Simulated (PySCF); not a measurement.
Input file:

```
{"job": {"kind": "nmr", "xc": "PBE0", "basis": "pcSseg-1"}, "charge": 0, "multiplicity": 1}
B      2.072666     1.703392     0.988210
O      1.766177     0.599044     0.378054
B      1.367808    -0.503320    -0.249553
C      2.387101    -1.333372    -1.161934
O      0.104858    -0.979663    -0.140537
C     -0.929252    -0.362708     0.608513
C     -1.611735    -1.439091     1.451366
C     -1.922842     0.307116    -0.349823
C     -1.295209     1.464755    -1.116488
H      2.494802     1.665539     2.092910
H      1.929671     2.740414     0.435207
H      1.883117    -2.142738    -1.679281
H      3.183251    -1.764556    -0.560343
H      2.859551    -0.694694    -1.903709
H     -0.500032     0.403861     1.271303
H     -2.410810    -1.003157     2.045107
H     -0.889167    -1.905378     2.116475
H     -2.026611    -2.204988     0.801126
H     -2.773221     0.667190     0.232070
H     -2.281651    -0.446443    -1.053170
H     -0.931750     2.225512    -0.428480
H     -0.455849     1.111778    -1.711298
H     -2.025629     1.918490    -1.782709
```

Command:

```sh
OMP_NUM_THREADS=1 python probes_run.py task.json out
```

Geometry: GFN2-xTB.

Computed with PBE0/pcSseg-1, SCF density, gas phase, non-relativistic in PySCF 2.14.0.

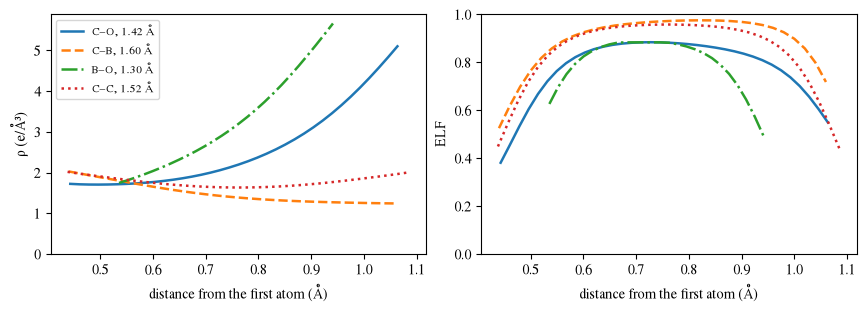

C$_{5}$H$_{14}$B$_{2}$O$_{2}$. Electron density and ELF along straight lines between neighbouring atoms. The curves leave out the atomic cores.

Question: Compare the contacts.

Answer: C–O (1.42 Å): ρ is about 2 e/Å³ halfway, with its minimum of 1.7 e/Å³ about 0.5 Å from C; the ELF peaks at about 0.90 between the atoms, as expected for a shared but strongly polarised pair.
C–B (1.60 Å): ρ is about 1.4 e/Å³ halfway; the ELF peaks at about 1 between the atoms, as expected for localised, covalent bonding.
B–O (1.30 Å): ρ at the midpoint is about 2.3 e/Å³; the ELF peaks at about 0.90 between the atoms, as expected for a polar covalent bond.
C–C (1.52 Å): the density is about 1.6 e/Å³ at the midpoint; the ELF peaks at about 0.95 between the atoms; localised, covalent bonding.

Cost: the PBE0/pcSseg-1 NMR shielding run behind this (23 atoms in its input) took 58 s of wall time on one thread of Arm Neoverse V2, with a peak memory of 1.1 GiB. The host was shared with other jobs.
